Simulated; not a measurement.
# Zr₂CO₂ and Hf₂CO₂: how the bands change down the column

Zr₂CO₂ and Hf₂CO₂ in single layers of one structure, both calculated with the PBEsol functional. They differ in one element alone, Zr and Hf, which stand in one column of the periodic table. Each panel has its zero at its own valence-band top.

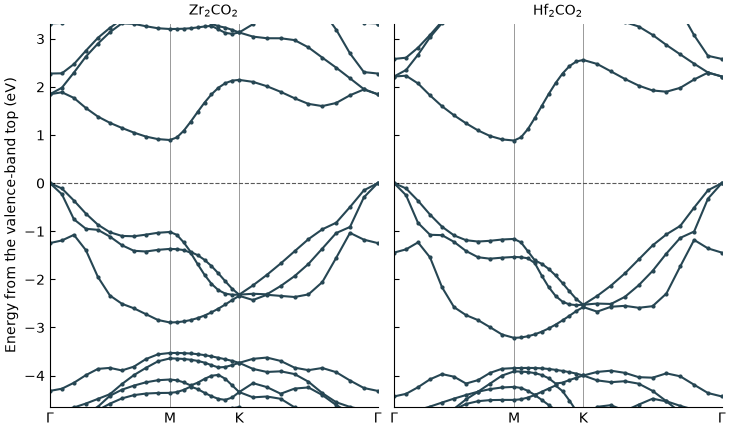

| compound | a (Å) | gap on the path (eV) | kind | valence top | conduction bottom |
| --- | --- | --- | --- | --- | --- |
| Zr₂CO₂ | 3.26 | 0.90 | indirect | Γ | M |
| Hf₂CO₂ | 3.23 | 0.89 | indirect | Γ | M |

From Zr₂CO₂ to Hf₂CO₂ the gap falls, from 0.90 to 0.89 eV. Both gaps are indirect on this path. Spin–orbit coupling is left out, which matters most for the heaviest of them.

Measured cost of the runs behind these results (SCF and bands, PBEsol, 5 atoms, k-mesh 6×6×1, cutoff 420 eV), on shared hosts:

| formula | hardware | wall time |
| --- | --- | --- |
| Zr2CO2 | 4 threads of Arm Neoverse V1 | 3.2 s |
| Hf2CO2 | 4 threads of Arm Neoverse V2 | 3.7 s |
